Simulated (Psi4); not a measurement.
**C2H4O2 (acetic acid) at M06-L/6-311+G(d,p)**

Aim: the vertical ionisation energy of C2H4O2 (acetic acid) at M06-L/6-311+G**, from 2 runs. 

Program for the calculation: Psi4 1.11.

5 further runs of the same task are left out: 2 that didn't finish, 3 set aside as unsound or not needed.

## Step 1: Starting point

C2H4O2: 8 atoms, total charge 0, spin state singlet. As SMILES, `CC(=O)O`. The coordinates come from a PBE0-D4/def2-TZVP relaxation. This is one conformer, not always the lowest.

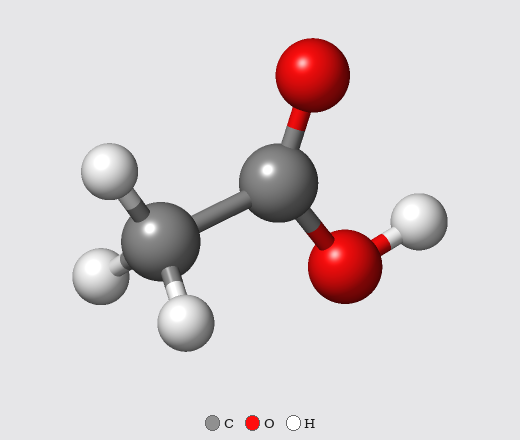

Viewed from a chosen angle; carbon grey, oxygen red, hydrogen white.

## Step 2: The energy at M06-L/6-311+G(d,p)

calc.in

```
memory 1.6 GB

molecule molecule1 {
  0 1
  C     -0.014500     0.930100    -0.238800
  C      0.292500    -0.474400     0.172400
  O      1.373300    -0.900900     0.472400
  O     -0.812400    -1.243900     0.171800
  H     -0.453400     0.934500    -1.238300
  H     -0.751800     1.361000     0.441100
  H      0.897000     1.521400    -0.227000
  H     -0.530700    -2.127900     0.446200
  symmetry c1
}

set reference rks
set puream true
set e_convergence 1e-09
set d_convergence 1e-08
set scf_type pk
set dft_radial_points 99
set dft_spherical_points 590

E, wfn = energy("m06-l/6-311+G**", return_wfn=True)
oeprop(wfn, "MULLIKEN_CHARGES", "MAYER_INDICES", "DIPOLE", title="M06-L")
```

On the command line:

```console
$ psi4 -i calc.in -o calc.out -n 1
```

calc.out:

```text
[...]
  Running in c1 symmetry.
[...]
  Nuclear repulsion =  121.695256622274343
[...]
  Multiplicity = 1
[...]
  Nalpha       = 16
  Nbeta        = 16
[...]
    Number of basis functions: 112
[...]
   @RKS iter   1:  -228.75679325112162   -2.40784e-01   8.33204e-03 DIIS/ADIIS
[...]
   @RKS iter  12:  -229.12888296479676   -7.27596e-12   7.29441e-09 DIIS
[...]
    Orbital Energies [Eh]
    ---------------------
    Doubly Occupied:
       1A    -19.021319     2A    -18.961337     3A    -10.185129
       4A    -10.067565     5A     -1.090053     6A     -1.000533
       7A     -0.732113     8A     -0.583544     9A     -0.463879
      10A     -0.449650    11A     -0.442511    12A     -0.383335
      13A     -0.366704    14A     -0.365887    15A     -0.299793
      16A     -0.249891
[...]
  @RKS Final Energy:  -229.12888296479676
   => Energetics <=
    Nuclear Repulsion Energy =            121.6952566222743428
    One-Electron Energy =                -553.1289087487800771
    Two-Electron Energy =                 231.8570972926838181
    DFT Exchange-Correlation Energy =     -29.5523281309748107
    Empirical Dispersion Energy =           0.0000000000000000
    VV10 Nonlocal Energy =                  0.0000000000000000
    Total Energy =                       -229.1288829647967589
[...]
 Multipole Moments:
 ------------------------------------------------------------------------------------
     Multipole            Electronic (a.u.)      Nuclear  (a.u.)        Total (a.u.)
 ------------------------------------------------------------------------------------
 L = 1.  Multiply by 2.5417464519 to convert [e a0] to [Debye]
 Dipole X            :          0.8888151           -1.5016879           -0.6128728
 Dipole Y            :         -3.0761370            3.2727274            0.1965904
 Dipole Z            :          0.9390697           -1.0977640           -0.1586943
 Magnitude           :                                                    0.6629063
[...]
  Mulliken Charges: (a.u.)
   Center  Symbol    Alpha    Beta     Spin     Total
       1     C     3.20248  3.20248  0.00000 -0.40495
       2     C     2.92502  2.92502  0.00000  0.14996
       3     O     4.14839  4.14839  0.00000 -0.29678
       4     O     4.10346  4.10346  0.00000 -0.20692
       5     H     0.42100  0.42100  0.00000  0.15800
       6     H     0.42101  0.42101  0.00000  0.15799
       7     H     0.41843  0.41843  0.00000  0.16314
       8     H     0.36022  0.36022  0.00000  0.27957
   Total alpha = 16.00000, Total beta = 16.00000, Total charge =  0.00000
[...]
```

It took 45 s on 1 thread of Intel Xeon Platinum 8488C (Sapphire Rapids), shared host; peak memory 0.66 GiB.

## Step 3: The doublet cation

c2h4o2.dat

```
memory 1.6 GB

molecule m {
  1 2
  C     -0.014500     0.930100    -0.238800
  C      0.292500    -0.474400     0.172400
  O      1.373300    -0.900900     0.472400
  O     -0.812400    -1.243900     0.171800
  H     -0.453400     0.934500    -1.238300
  H     -0.751800     1.361000     0.441100
  H      0.897000     1.521400    -0.227000
  H     -0.530700    -2.127900     0.446200
  symmetry c1
  no_reorient
  no_com
}

set globals {
  basis 6-311+G**
  reference uks
  puream true
  e_convergence 1e-09
  d_convergence 1e-08
  scf_type pk
  dft_radial_points 99
  dft_spherical_points 590
  maxiter 200
}

e, wfn = energy("m06-l", return_wfn=True)
```

On the command line:

```console
$ psi4 -n 1 c2h4o2.dat c2h4o2.out
```

c2h4o2.out:

```text
[...]
  Running in c1 symmetry.
[...]
  Nuclear repulsion =  121.695256622274343
[...]
  Multiplicity = 2
[...]
  Nalpha       = 16
  Nbeta        = 15
[...]
    Number of basis functions: 112
[...]
   @UKS iter   1:  -228.50186109662221    1.41477e-02   6.51302e-03 ADIIS/DIIS
[...]
   @UKS iter  15:  -228.73801107401982   -1.42109e-12   2.35100e-09 DIIS
[...]
   @S^2 Observed:                7.559559727E-01
[...]
    Orbital Energies [Eh]
    ---------------------
    Alpha Occupied:
       1A    -19.373572     2A    -19.318588     3A    -10.495417
       4A    -10.317045     5A     -1.434044     6A     -1.332488
       7A     -0.998581     8A     -0.856159     9A     -0.798727
      10A     -0.762788    11A     -0.740621    12A     -0.658643
      13A     -0.625173    14A     -0.624085    15A     -0.614654
      16A     -0.601601
    Alpha Virtual:
      17A     -0.320717    18A     -0.194389    19A     -0.152055
      20A     -0.115111    21A     -0.111951    22A     -0.109189
      23A     -0.093312    24A     -0.086781    25A     -0.076137
[...]
  @UKS Final Energy:  -228.73801107401982
   => Energetics <=
    Nuclear Repulsion Energy =            121.6952566222743428
    One-Electron Energy =                -543.6519749161774371
    Two-Electron Energy =                 222.3988010607716319
    DFT Exchange-Correlation Energy =     -29.1800938408883255
    Empirical Dispersion Energy =           0.0000000000000000
    VV10 Nonlocal Energy =                  0.0000000000000000
    Total Energy =                       -228.7380110740198234
[...]
 Multipole Moments:
 ------------------------------------------------------------------------------------
     Multipole            Electronic (a.u.)      Nuclear  (a.u.)        Total (a.u.)
 ------------------------------------------------------------------------------------
 L = 1.  Multiply by 2.5417464519 to convert [e a0] to [Debye]
 Dipole X            :         -9.8637454           10.0463510            0.1826056
 Dipole Y            :         23.3581095          -24.0660402           -0.7079306
 Dipole Z            :         -7.6816635            7.8937640            0.2121005
 Magnitude           :                                                    0.7612471
[...]
```

It took 85 s on 1 thread of Intel Xeon Platinum 8488C (Sapphire Rapids), shared host; peak memory 0.65 GiB.

## Step 4: What came out

Level: M06-L/6-311+G**.

```
                                          quantity          value
                      singlet C2H4O2: total energy  -229.12888 Eh
                     singlet C2H4O2: dipole moment         1.68 D
                       singlet C2H4O2: HOMO energy       -6.80 eV
                       singlet C2H4O2: LUMO energy       -0.70 eV
                     singlet C2H4O2: HOMO–LUMO gap        6.10 eV
                      doublet cation: total energy  -228.73801 Eh
doublet cation: HOMO energy (highest over α and β)      -16.12 eV
 doublet cation: LUMO energy (lowest over α and β)      -14.36 eV
                              doublet cation: ⟨S²⟩          0.756
vertical ionisation energy (to the doublet cation)      10.636 eV
```

In words: Removing an electron at fixed nuclei costs 10.64 eV (245 kcal/mol). −ε(HOMO) before ionisation, 6.80 eV, is 3.84 eV below this ionisation energy.
